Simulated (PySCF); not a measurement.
Input

```
{"job": {"kind": "inter", "xc": "PBE0", "basis": "def2-SVPD", "disp": "d3bj", "pairs": false}, "charge": -1, "multiplicity": 2, "parts": [{"atoms": "0-10", "charge": -1, "multiplicity": 2}, {"atoms": "11-14", "charge": 0, "multiplicity": 1}]}
C     -0.732116     1.152935    -0.502045
C     -0.549786    -0.035796     0.424262
S     -0.820717     0.181736     2.091008
C      0.098901    -1.176333    -0.137308
Se     2.276834    -0.932699    -0.369012
H     -1.148074     1.995659     0.053385
H     -1.404603     0.922745    -1.338642
H      0.232845     1.460546    -0.928679
H     -0.128820    -1.387815    -1.181108
H      0.034883    -2.075419     0.468257
H      2.413643    -0.283419     0.925119
N      1.361167    -1.779790     3.240936
H      0.542241    -1.192578     2.993601
H      2.164509    -1.188574     3.065805
H      1.381618    -2.509272     2.538910
```

Run with:

```sh
OMP_NUM_THREADS=1 python cluster_run.py task.json out
```

Geometry: GFN1-xTB.

Level of theory: PBE0-D3(BJ)/def2-SVPD, SCF density, gas phase in PySCF 2.14.0.

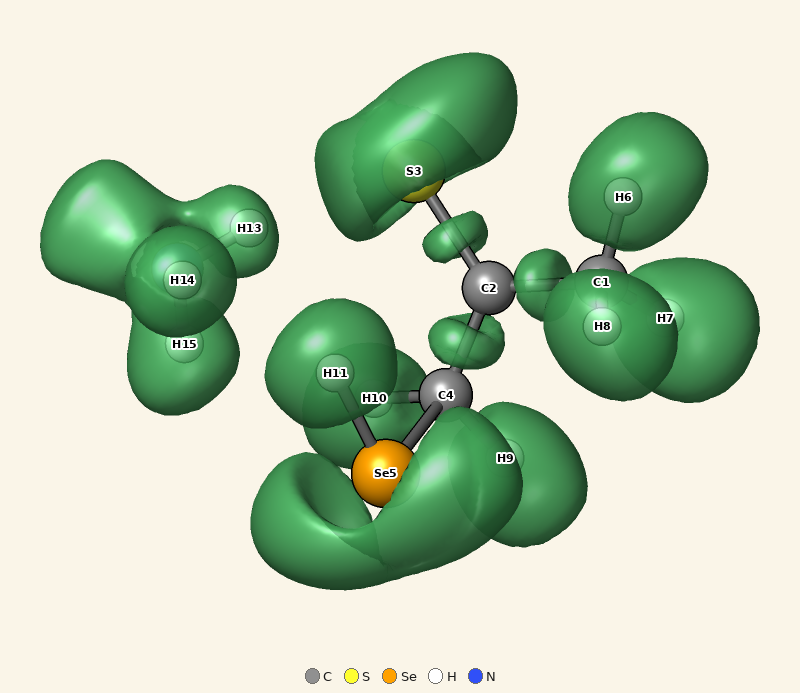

C₃H₆SSe···NH₃ (SMILES C[C]([S-])C[SeH].N) (charge −1, doublet). Isosurface of the ELF at 0.8 (green), seen across its widest extent. Only the valence region is drawn (cores and ρ < 0.01 e/Å³ removed).

Identify the bonds, lone pairs and shells in this picture.

The ELF exceeds this value in two regions between bonded C–C atoms (shared pairs), one region between bonded C–S atoms (shared pairs), six regions around hydrogen nuclei, one ring or bowl of non-bonding electrons around S, one region wrapped around Se (its valence shell) and one joined region spread over several atoms (H, N), in which their bonds and any lone pairs are merged.

Values along some short contacts:
S3···H13 (2.14 Å): the ELF dips to about 0.25 between them; a closed-shell contact with the geometry of a hydrogen bond. C–C (1.43 Å): the ELF peaks at about 0.95 between the atoms: a covalent bond.

Time and hardware: the PySCF run behind this (15 atoms in its input) took 2 min (wall time) on one thread of Arm Neoverse V1, with a peak memory of 0.8 GiB. The host was shared, so the time is rough.
